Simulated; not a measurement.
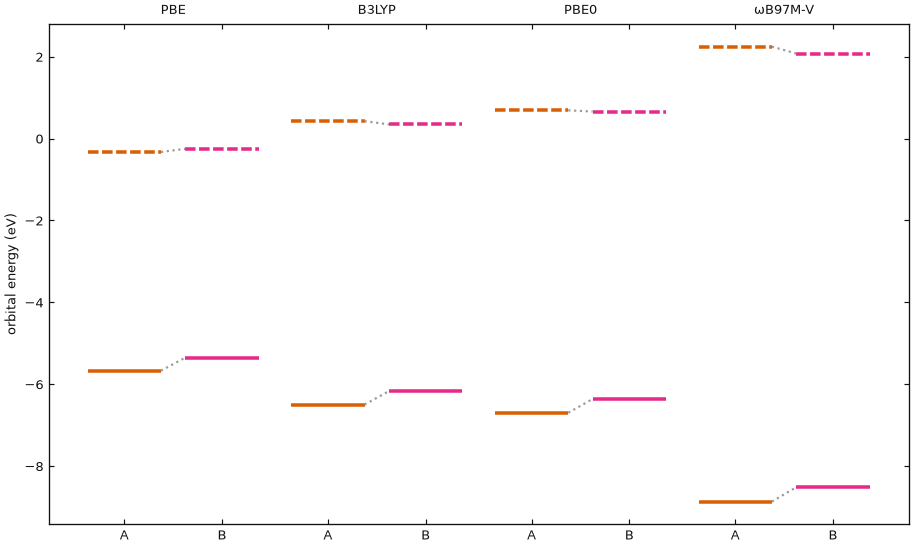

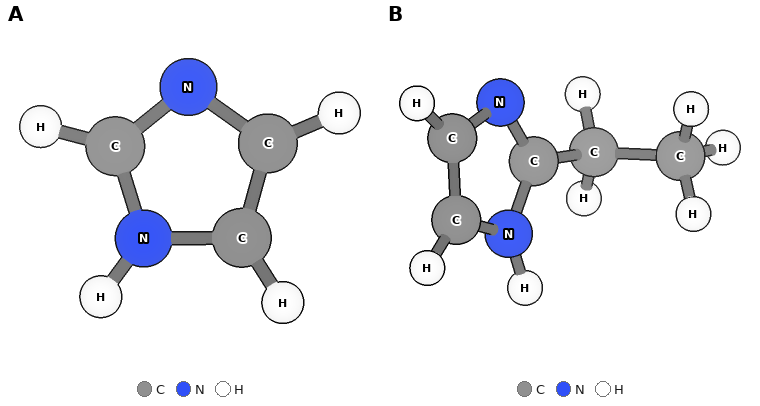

One change: A, C₃H₄N₂ (SMILES c1c[nH]cn1), becomes B, C₅H₈N₂ (SMILES CCc1ncc[nH]1). H on C is replaced by C₂H₅. HOMO (solid) and LUMO (dashed) computed in def2-TZVPP at PBE0-D4/def2-TZVP geometries, both minima by their frequencies, gas phase. Empty levels above zero depend strongly on the basis.

**What does the change do to HOMO and LUMO?**

PBE: the HOMO rises by 0.32 eV, the LUMO rises by 0.08 eV, and the separation goes from 5.34 to 5.10 eV. B3LYP: the HOMO rises by 0.33 eV, the LUMO falls by 0.08 eV, and the separation goes from 6.92 to 6.51 eV. PBE0: the HOMO rises by 0.34 eV, the LUMO falls by 0.03 eV, and the separation goes from 7.39 to 7.02 eV. ωB97M-V: the HOMO rises by 0.35 eV, the LUMO falls by 0.17 eV, and the separation goes from 11.11 to 10.59 eV.

**Do the functionals agree on the effect?**

Not on every direction; the HOMO shift lies between 0.32 and 0.35 eV and the LUMO shift between −0.17 and 0.08 eV, while the separations themselves differ by up to 5.8 eV between functionals.

Known limits of this run: one conformer of each flexible molecule.
